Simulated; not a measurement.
# Se on Mo(110): change of the work function, part 2 of 4

How does Se on the hollow site change the work function of Mo(110) as the layer fills?

Plane-wave DFT, PBE, built-in PAW.

So far, work function, upper face (eV): step 2 (the clean slab) 4.60.

## Step 3: The covered slab, k-mesh 4×4×1, coverage 0.111 ML

System of this step: Se/Mo(110). The cell holds 37 atoms: 36 Mo and 1 Se. Its edges and angles: a = 8.184 Å, b = 8.184 Å, c = 27.004 Å, α = 90.0°, β = 90.0°, γ = 70.5°. Vacuum lies along c.

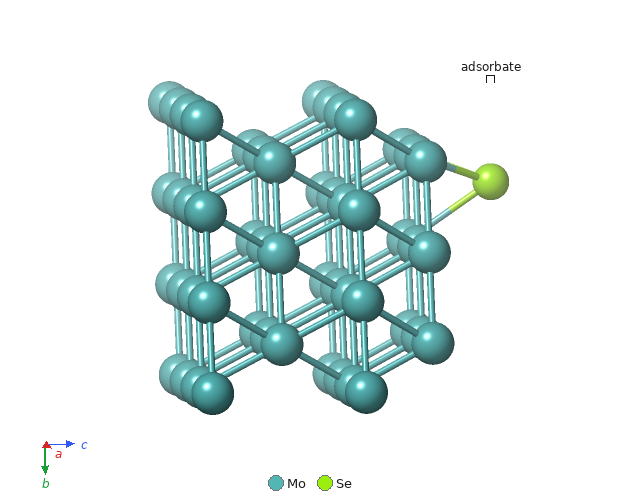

The cell of this step (molybdenum teal, selenium green). Some periodic images of atoms are drawn too.

The clean slab as it ended is repeated in the plane and the adsorbate is set on one face; the cell's size fixes the coverage, and the k-mesh shrinks with it to keep the sampling density about even. Adsorbate and upper layers relax, since the dipole depends on the height.

input.yaml reads:

```yaml
crystal:
  lattice:
    - [6.6821590821, -4.725, 0.0]
    - [6.6821590821, 4.725, 0.0]
    - [0.0, 0.0, 27.0044874923]
  atoms:
    - { symbol: Mo, position: [0.0, 0.0, 0.3332779414] }
    - { symbol: Mo, position: [0.1666666667, 0.1666666667, 0.4157600237] }
    - { symbol: Mo, position: [0.0, 0.0, 0.4990654282] }
    - { symbol: Mo, position: [0.1666666667, 0.1666666667, 0.5785393209] }
    - { symbol: Mo, position: [0.0, 0.3333333333, 0.3332779414] }
    - { symbol: Mo, position: [0.1666666667, 0.5, 0.4157600237] }
    - { symbol: Mo, position: [0.0, 0.3333333333, 0.4990654282] }
    - { symbol: Mo, position: [0.1666666667, 0.5, 0.5785393209] }
    - { symbol: Mo, position: [0.0, 0.6666666667, 0.3332779414] }
    - { symbol: Mo, position: [0.1666666667, 0.8333333333, 0.4157600237] }
    - { symbol: Mo, position: [0.0, 0.6666666667, 0.4990654282] }
    - { symbol: Mo, position: [0.1666666667, 0.8333333333, 0.5785393209] }
    - { symbol: Mo, position: [0.3333333333, 0.0, 0.3332779414] }
    - { symbol: Mo, position: [0.5, 0.1666666667, 0.4157600237] }
    - { symbol: Mo, position: [0.3333333333, 0.0, 0.4990654282] }
    - { symbol: Mo, position: [0.5, 0.1666666667, 0.5785393209] }
    - { symbol: Mo, position: [0.3333333333, 0.3333333333, 0.3332779414] }
    - { symbol: Mo, position: [0.5, 0.5, 0.4157600237] }
    - { symbol: Mo, position: [0.3333333333, 0.3333333333, 0.4990654282] }
    - { symbol: Mo, position: [0.5, 0.5, 0.5785393209] }
    - { symbol: Mo, position: [0.3333333333, 0.6666666667, 0.3332779414] }
    - { symbol: Mo, position: [0.5, 0.8333333333, 0.4157600237] }
    - { symbol: Mo, position: [0.3333333333, 0.6666666667, 0.4990654282] }
    - { symbol: Mo, position: [0.5, 0.8333333333, 0.5785393209] }
    - { symbol: Mo, position: [0.6666666667, 0.0, 0.3332779414] }
    - { symbol: Mo, position: [0.8333333333, 0.1666666667, 0.4157600237] }
    - { symbol: Mo, position: [0.6666666667, 0.0, 0.4990654282] }
    - { symbol: Mo, position: [0.8333333333, 0.1666666667, 0.5785393209] }
    - { symbol: Mo, position: [0.6666666667, 0.3333333333, 0.3332779414] }
    - { symbol: Mo, position: [0.8333333333, 0.5, 0.4157600237] }
    - { symbol: Mo, position: [0.6666666667, 0.3333333333, 0.4990654282] }
    - { symbol: Mo, position: [0.8333333333, 0.5, 0.5785393209] }
    - { symbol: Mo, position: [0.6666666667, 0.6666666667, 0.3332779414] }
    - { symbol: Mo, position: [0.8333333333, 0.8333333333, 0.4157600237] }
    - { symbol: Mo, position: [0.6666666667, 0.6666666667, 0.4990654282] }
    - { symbol: Mo, position: [0.8333333333, 0.8333333333, 0.5785393209] }
    - { symbol: Se, position: [0.28, 0.28, 0.6667220586] }
kpoints:
  mp_grid: { grid: [4, 4, 1] }
hamiltonian:
  xc: pbe
scf:
  occupations: { method: fermi_dirac, width: 0.1 }
  convergence: { dr2_threshold: 1.0e-08 }
efield:
  axis: 3
  dipole_correction: true
  ramp_position: 0.97
  ramp_width: 0.06
relax:
  f_tol: 0.02
  max_steps: 60
  constraints:
    - { sites: [0, 1, 4, 5, 8, 9, 12, 13, 16, 17, 20, 21, 24, 25, 28, 29, 32, 33] }
output:
  write_potential: true
  write_density: true
  volumetric_format: npy
```

Run with:

```sh
$ dft run input.yaml --threads 4 --pin off --max-ram 16384MiB --backend cpu --events-out ev --progress --plain --runs-dir out
```

Numbers of over 12 decimals in the logs are rounded to 6 here.

Log:

```text
[...]
Crystal: 37 atoms, lattice volume = 1705.236 Å³
Basis set: ecut = 420 eV, 33319 PW (Γ), exchange–correlation on 120×120×384 points (8 copies of the dense FFT grid, shifted against one another)
Bands: 312, of which v1, the nominal top of the filled ones, is band 260 counted from 1 (259 counted from 0)
Symmetry: 2 space group operations
[...]
k-points: 7 of 16 (time reversal used)
[...]
SCF iter   1: F=—  HF=-183866.098192 eV  |F-HF|=—  |Δ(HF+E_count)|=         —  Δρ=4.12e-3  dr2=1.59e0  ethr=1.77e-3  p=-0.003 e·Å  D=-2.83e-4 V/Å  ΔV_dip=0.01 eV  dr2_dipole=9.05e-2  V_vac-E_F(+/−)=4.83/4.82 eV  ⟨swp⟩=9.9  Hψ=11059  notcnv=0
[...]
SCF iter  10: F=-183866.041865 eV  HF=-183866.041865 eV  |F-HF|=1.47e-8  |Δ(HF+E_count)|=   5.41e-8  Δρ=3.33e-7  dr2=3.85e-9  ethr=1.92e-12  p=-0.096 e·Å  D=-1.01e-2 V/Å  ΔV_dip=0.27 eV  dr2_dipole=1.18e-10  V_vac-E_F(+/−)=4.95/4.67 eV  ⟨swp⟩=10.6  Hψ=15274  notcnv=0
SCF 1 converged in 10 iterations: F = -183866.041865 eV  dr2 = 3.85e-9
[...]
relax step   1: F+E_penalty+E_count = -183866.04186468 eV  Δ(F+E_penalty+E_count) = +0.000e0 eV  max|allowed force component| = 2.909e0 eV/Å  Δτ_max = 0.0000 Å  (10 SCF iters, accepted)
[...]
SCF iter  10: F=-183866.683926 eV  HF=-183866.683926 eV  |F-HF|=8.44e-9  |Δ(HF+E_count)|=   1.73e-8  Δρ=2.33e-7  dr2=1.38e-9  ethr=1.92e-12  p=-0.043 e·Å  D=-4.55e-3 V/Å  ΔV_dip=0.12 eV  dr2_dipole=5.72e-12  V_vac-E_F(+/−)=4.80/4.68 eV  ⟨swp⟩=10.4  Hψ=14845  notcnv=0
SCF 2 converged in 10 iterations: F = -183866.683926 eV  dr2 = 1.38e-9
relax step   2: F+E_penalty+E_count = -183866.68392593 eV  Δ(F+E_penalty+E_count) = -6.421e-1 eV  max|allowed force component| = 1.641e0 eV/Å  Δτ_max = 0.1949 Å  (10 SCF iters, accepted)
SCF iter   1: F=—  HF=-183866.882488 eV  |F-HF|=—  |Δ(HF+E_count)|=         —  Δρ=1.94e-3  dr2=1.00e-1  ethr=3.19e-4  p=-0.043 e·Å  D=-4.55e-3 V/Å  ΔV_dip=0.12 eV  dr2_dipole=9.67e-4  V_vac-E_F(+/−)=4.80/4.68 eV  ⟨swp⟩=5.3  Hψ=4710  notcnv=0
[...]
SCF iter   9: F=-183866.866243 eV  HF=-183866.866243 eV  |F-HF|=2.21e-8  |Δ(HF+E_count)|=   1.57e-8  Δρ=3.98e-7  dr2=5.99e-9  ethr=1.92e-12  p=-0.006 e·Å  D=-6.56e-4 V/Å  ΔV_dip=0.02 eV  dr2_dipole=1.02e-11  V_vac-E_F(+/−)=4.70/4.68 eV  ⟨swp⟩=11.0  Hψ=15814  notcnv=0
SCF 3 converged in 9 iterations: F = -183866.866243 eV  dr2 = 5.99e-9
relax step   3: F+E_penalty+E_count = -183866.86624308 eV  Δ(F+E_penalty+E_count) = -1.823e-1 eV  max|allowed force component| = 3.612e-1 eV/Å  Δτ_max = 0.1948 Å  (9 SCF iters, accepted)
[...]
relax step   4: F+E_penalty+E_count = -183866.93295498 eV  Δ(F+E_penalty+E_count) = -6.671e-2 eV  max|allowed force component| = 3.065e-1 eV/Å  Δτ_max = 0.2000 Å  (9 SCF iters, accepted)
[...]
relax step   5: F+E_penalty+E_count = -183866.97122019 eV  Δ(F+E_penalty+E_count) = -3.827e-2 eV  max|allowed force component| = 1.772e-1 eV/Å  Δτ_max = 0.1949 Å  (9 SCF iters, accepted)
[...]
relax step   6: F+E_penalty+E_count = -183866.98745394 eV  Δ(F+E_penalty+E_count) = -1.623e-2 eV  max|allowed force component| = 1.278e-1 eV/Å  Δτ_max = 0.2000 Å  (9 SCF iters, accepted)
SCF iter   1: F=—  HF=-183866.989422 eV  |F-HF|=—  |Δ(HF+E_count)|=         —  Δρ=6.50e-4  dr2=6.32e-3  ethr=8.04e-6  p=0.020 e·Å  D=2.08e-3 V/Å  ΔV_dip=-0.06 eV  dr2_dipole=4.77e-6  V_vac-E_F(+/−)=4.62/4.68 eV  ⟨swp⟩=3.0  Hψ=3872  notcnv=0
[...]
SCF iter   8: F=-183866.991363 eV  HF=-183866.991363 eV  |F-HF|=9.63e-9  |Δ(HF+E_count)|=   1.88e-8  Δρ=2.40e-7  dr2=1.46e-9  ethr=1.92e-12  p=0.018 e·Å  D=1.91e-3 V/Å  ΔV_dip=-0.05 eV  dr2_dipole=5.67e-12  V_vac-E_F(+/−)=4.63/4.68 eV  ⟨swp⟩=10.3  Hψ=15330  notcnv=0
SCF 7 converged in 8 iterations: F = -183866.991363 eV  dr2 = 1.46e-9
relax step   7: F+E_penalty+E_count = -183866.99136275 eV  Δ(F+E_penalty+E_count) = -3.909e-3 eV  max|allowed force component| = 1.465e-2 eV/Å  Δτ_max = 0.0260 Å  (8 SCF iters, accepted)
NSCF: frozen V_eff on 7 k-points
[...]
SCF converged after 8 iterations
Free energy (F): -183866.991363 eV
[...]
Internal energy: -183865.967691 eV  (E = F + TS)
E sigma→0 (E₀):  -183866.479527 eV
Entropy (-TS):   -1.023672 eV (-27.667 meV/atom)
Fermi energy:    4.117806 eV
Dipole field:    D = 0.001912 V/Å  (p = 0.018017 e·Å, saw-weighted, corrected)
Work function:   Φ+ = 4.6293 eV   Φ− = 4.6809 eV
[...]
--- Forces (eV/Å), atoms counted from 1 ---
  atom   1  Mo    -0.01733852     0.00000000     0.52367083
  atom   2  Mo     0.02980428     0.00000000    -0.45493914
  atom   3  Mo    -0.00169770     0.00000000    -0.00044955
  atom   4  Mo     0.00072930     0.00000000    -0.01034829
  atom   5  Mo    -0.01786932    -0.02487112     0.49401742
  atom   6  Mo     0.00072705    -0.01667253    -0.43309450
  atom   7  Mo     0.00136284     0.00171037     0.00435973
  atom   8  Mo    -0.00116587    -0.00028228     0.00430843
  atom   9  Mo     0.00024777    -0.04023564     0.49950933
  atom  10  Mo     0.12034912     0.00253858    -0.57598817
  atom  11  Mo     0.00075792    -0.00855530    -0.00066051
  atom  12  Mo     0.01087575    -0.00598728     0.00000116
  atom  13  Mo    -0.01786932     0.02487112     0.49401742
  atom  14  Mo     0.00072705     0.01667253    -0.43309450
  atom  15  Mo     0.00136284    -0.00171037     0.00435973
  atom  16  Mo    -0.00116587     0.00028228     0.00430843
  atom  17  Mo    -0.00011335     0.00000000     0.48652704
  atom  18  Mo    -0.02942992     0.00000000    -0.45330590
  atom  19  Mo    -0.00024898     0.00000000    -0.00024473
  atom  20  Mo    -0.00194004     0.00000000    -0.00651395
  atom  21  Mo     0.01778897    -0.02447301     0.49383494
  atom  22  Mo    -0.12044874    -0.00312239    -0.57598648
  atom  23  Mo    -0.00215479    -0.00104512     0.00000287
  atom  24  Mo    -0.01066901     0.00264946     0.00707395
  atom  25  Mo     0.00024777     0.04023564     0.49950933
  atom  26  Mo     0.12034912    -0.00253858    -0.57598817
  atom  27  Mo     0.00075792     0.00855530    -0.00066051
  atom  28  Mo     0.01087575     0.00598728     0.00000116
  atom  29  Mo     0.01778897     0.02447301     0.49383494
  atom  30  Mo    -0.12044874     0.00312239    -0.57598648
  atom  31  Mo    -0.00215479     0.00104512     0.00000287
  atom  32  Mo    -0.01066901    -0.00264946     0.00707395
  atom  33  Mo     0.01747829     0.00000000     0.52409855
  atom  34  Mo    -0.00104572     0.00000000    -0.43848748
  atom  35  Mo     0.00011791     0.00000000    -0.00191809
  atom  36  Mo     0.00010177     0.00000000    -0.01464672
  atom  37  Se     0.00397180     0.00000000     0.01179329
  max |Σ_I F_I| component: 7.83e-6 eV/Å
--- Band table (eV; the first three rows and the last of 7) ---
  k-point 0: bands = [... 256 lower, 4.0115, 4.0890, 4.1879, 4.2594, 4.4242, 4.4275, 4.4869, 4.6317, ... 48 higher]
  k-point 1: bands = [... 256 lower, 4.0223, 4.0380, 4.2337, 4.3073, 4.3729, 4.4266, 4.4604, 4.5032, ... 48 higher]
  k-point 2: bands = [... 256 lower, 4.0283, 4.0472, 4.1054, 4.1295, 4.1771, 4.2448, 4.3292, 4.4097, ... 48 higher]
  k-point 6: bands = [... 256 lower, 3.6120, 3.6342, 3.6465, 3.6895, 3.6977, 3.8227, 3.9012, 3.9389, ... 48 higher]
--- Relaxed structure (7 steps of the walk, 7 accepted, 0 SCFs on fresh bases) ---
  F+E_penalty+E_count = -183866.99136275 eV   max|allowed force component| = 1.465e-2 eV/Å
  atoms:
    - { symbol: Mo, position: [0.0, 0.0, 0.333278] }
    - { symbol: Mo, position: [0.1666666667, 0.1666666667, 0.415760] }
    - { symbol: Mo, position: [0.00158923, 0.00158923, 0.499370] }
    - { symbol: Mo, position: [0.168253, 0.168253, 0.581562] }
    - { symbol: Mo, position: [2.7755575615628914e-17, 0.333333, 0.333278] }
    - { symbol: Mo, position: [0.166667, 0.5, 0.415760] }
    - { symbol: Mo, position: [0.000520987, 0.334411, 0.499616] }
    - { symbol: Mo, position: [0.158432, 0.508325, 0.578688] }
    - { symbol: Mo, position: [0.0, 0.6666666667, 0.333278] }
    - { symbol: Mo, position: [0.166667, 0.8333333333, 0.415760] }
    - { symbol: Mo, position: [-0.00278129, 0.669465, 0.497455] }
    - { symbol: Mo, position: [0.167830, 0.835881, 0.578603] }
    - { symbol: Mo, position: [0.333333, 2.7755575615628914e-17, 0.333278] }
    - { symbol: Mo, position: [0.5, 0.166667, 0.415760] }
    - { symbol: Mo, position: [0.334411, 0.000520987, 0.499616] }
    - { symbol: Mo, position: [0.508325, 0.158432, 0.578688] }
    - { symbol: Mo, position: [0.333333, 0.333333, 0.333278] }
    - { symbol: Mo, position: [0.5, 0.5, 0.415760] }
    - { symbol: Mo, position: [0.333334, 0.333334, 0.498807] }
    - { symbol: Mo, position: [0.498421, 0.498421, 0.581542] }
    - { symbol: Mo, position: [0.3333333333, 0.666667, 0.333278] }
    - { symbol: Mo, position: [0.500000, 0.833333, 0.415760] }
    - { symbol: Mo, position: [0.332241, 0.666180, 0.499631] }
    - { symbol: Mo, position: [0.498798, 0.830851, 0.578561] }
    - { symbol: Mo, position: [0.6666666667, 0.0, 0.333278] }
    - { symbol: Mo, position: [0.8333333333, 0.166667, 0.415760] }
    - { symbol: Mo, position: [0.669465, -0.00278129, 0.497455] }
    - { symbol: Mo, position: [0.835881, 0.167830, 0.578603] }
    - { symbol: Mo, position: [0.666667, 0.3333333333, 0.333278] }
    - { symbol: Mo, position: [0.833333, 0.500000, 0.415760] }
    - { symbol: Mo, position: [0.666180, 0.332241, 0.499631] }
    - { symbol: Mo, position: [0.830851, 0.498798, 0.578561] }
    - { symbol: Mo, position: [0.6666666667, 0.6666666667, 0.333278] }
    - { symbol: Mo, position: [0.8333333333, 0.8333333333, 0.415760] }
    - { symbol: Mo, position: [0.665083, 0.665083, 0.499371] }
    - { symbol: Mo, position: [0.833355, 0.833355, 0.576941] }
    - { symbol: Se, position: [0.332773, 0.332773, 0.649770] }
```

Run time: 21 min. Hardware: 4 threads of Arm Neoverse V1, shared host; peak memory 9.7 GiB; 84 min of CPU time.

The steps of the relaxation:

```tsv
step	energy less that of the first step (eV)	largest force component (eV/Å)
1	0.0000	2.9089
2	-0.6421	1.6412
3	-0.8244	0.3612
4	-0.8911	0.3065
5	-0.9294	0.1772
6	-0.9456	0.1278
7	-0.9495	0.0146
```

Forces are held to the 2 operations that the run works with; a distortion that breaks them can't arise in this run.

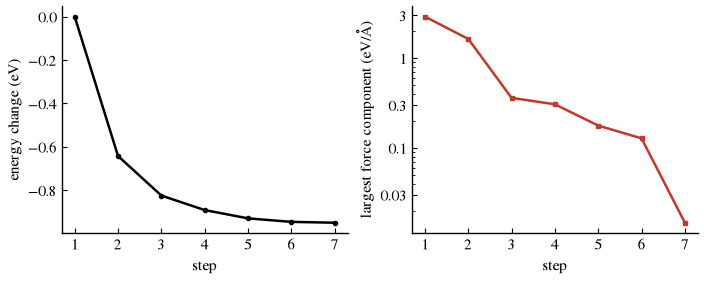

Energy and largest force along the relaxation.

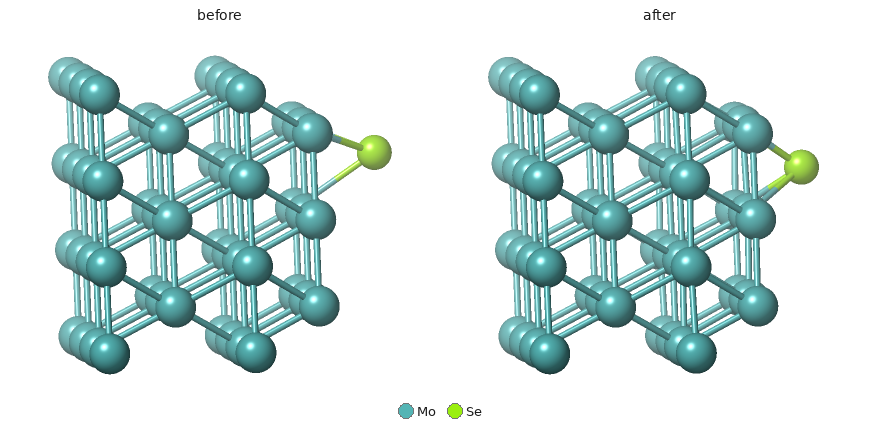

The structure before and after the relaxation, drawn at the same scale.

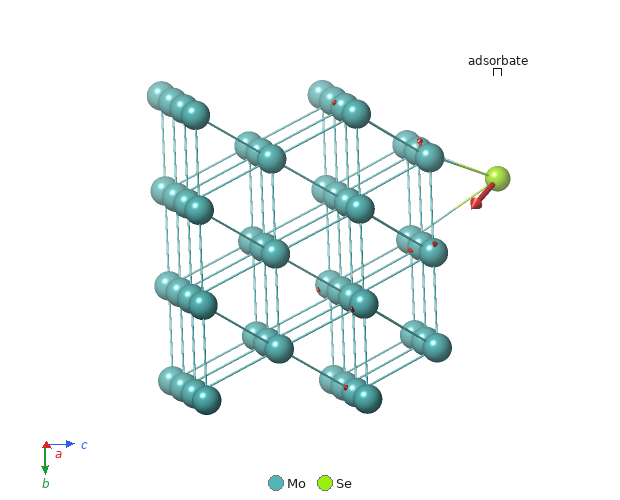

Displacements in the relaxation, exaggerated; the longest in the cell stands for 0.84 Å. Some periodic images of atoms are drawn too.

The atoms that moved most (Å):

```tsv
atom	dx	dy	dz	length
Se37	0.705	0.000	-0.458	0.841
Mo4	0.021	0.000	0.082	0.084
Mo20	-0.021	0.000	0.081	0.084
Mo16	0.001	-0.078	0.004	0.078
Mo8	0.001	0.078	0.004	0.078
Mo27	0.000	-0.026	-0.043	0.051
Mo11	0.000	0.026	-0.043	0.051
Mo36	0.000	0.000	-0.043	0.043
```

Final coordinates:

```cif
data_structure
_symmetry_space_group_name_H-M 'P 1'
_symmetry_Int_Tables_number 1
_cell_length_a 8.1839
_cell_length_b 8.1839
_cell_length_c 27.0045
_cell_angle_alpha 90.000
_cell_angle_beta 90.000
_cell_angle_gamma 70.529
_cell_volume 1705.24
loop_
_atom_site_label
_atom_site_type_symbol
_atom_site_fract_x
_atom_site_fract_y
_atom_site_fract_z
_atom_site_occupancy
Mo1 Mo 0.00000 0.00000 0.33328 1
Mo2 Mo 0.16667 0.16667 0.41576 1
Mo3 Mo 0.00159 0.00159 0.49937 1
Mo4 Mo 0.16825 0.16825 0.58156 1
Mo5 Mo 0.00000 0.33333 0.33328 1
Mo6 Mo 0.16667 0.50000 0.41576 1
Mo7 Mo 0.00052 0.33441 0.49962 1
Mo8 Mo 0.15843 0.50833 0.57869 1
Mo9 Mo 0.00000 0.66667 0.33328 1
Mo10 Mo 0.16667 0.83333 0.41576 1
Mo11 Mo 0.99722 0.66946 0.49745 1
Mo12 Mo 0.16783 0.83588 0.57860 1
Mo13 Mo 0.33333 0.00000 0.33328 1
Mo14 Mo 0.50000 0.16667 0.41576 1
Mo15 Mo 0.33441 0.00052 0.49962 1
Mo16 Mo 0.50833 0.15843 0.57869 1
Mo17 Mo 0.33333 0.33333 0.33328 1
Mo18 Mo 0.50000 0.50000 0.41576 1
Mo19 Mo 0.33333 0.33333 0.49881 1
Mo20 Mo 0.49842 0.49842 0.58154 1
Mo21 Mo 0.33333 0.66667 0.33328 1
Mo22 Mo 0.50000 0.83333 0.41576 1
Mo23 Mo 0.33224 0.66618 0.49963 1
Mo24 Mo 0.49880 0.83085 0.57856 1
Mo25 Mo 0.66667 0.00000 0.33328 1
Mo26 Mo 0.83333 0.16667 0.41576 1
Mo27 Mo 0.66946 0.99722 0.49745 1
Mo28 Mo 0.83588 0.16783 0.57860 1
Mo29 Mo 0.66667 0.33333 0.33328 1
Mo30 Mo 0.83333 0.50000 0.41576 1
Mo31 Mo 0.66618 0.33224 0.49963 1
Mo32 Mo 0.83085 0.49880 0.57856 1
Mo33 Mo 0.66667 0.66667 0.33328 1
Mo34 Mo 0.83333 0.83333 0.41576 1
Mo35 Mo 0.66508 0.66508 0.49937 1
Mo36 Mo 0.83336 0.83336 0.57694 1
Se37 Se 0.33277 0.33277 0.64977 1
```

Numbers from this step:

```
energy at zero smearing        : -183866.4795 eV
work function, upper face      : 4.629 eV
work function, lower face      : 4.681 eV
dipole along the normal        : 0.01802 e·Å
step between the vacuum levels : -0.05163 eV
```

Running mean over 2.227 Å of the planar mean; the ramp of the sawtooth is left out. Table of electron's electrostatic potential energy less the Fermi level by z:

```tsv
z (Å)	electron's electrostatic potential energy less the Fermi level (eV)
4	4.68
6	4.54
8	-5.99
10	-12.7
12	-12.7
14	-13.3
16	-11.8
18	3.13
20	4.60
22	4.63
```

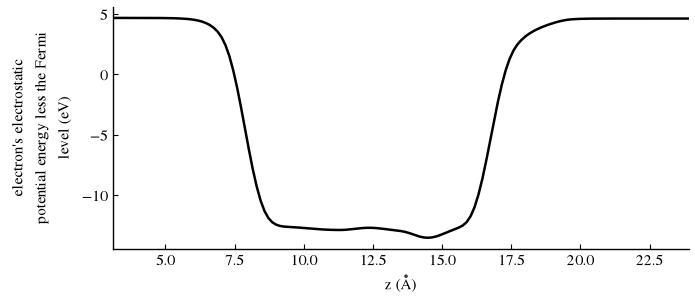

Electron's electrostatic potential energy less the Fermi level against z.

The relaxation took 7 steps and lowered the energy by 0.95 eV; the largest force on the free atoms ends at 0.015 eV/Å.

The covered face has 4.63 eV, +0.03 eV against the clean one; the bare back face has moved by -0.01 eV, a measure of how thin the slab is.

(Part 2 of 4 ends here.)

[Logs are printed without paths, hosts, clocks, repeated set-up lines and the standing remarks that a program may print on its own settings, such as how far it seeks lower states.]

[Hosts, paths, dates, database ids (printed as entryN), source tags and the programs' standing remarks are cut or masked in the printed files.]

[Maps of the electrostatic potential energy from the program leave out the sawtooth potential of an applied field or a dipole correction, so their vacuum need not be flat; planar profiles and work functions include it.]
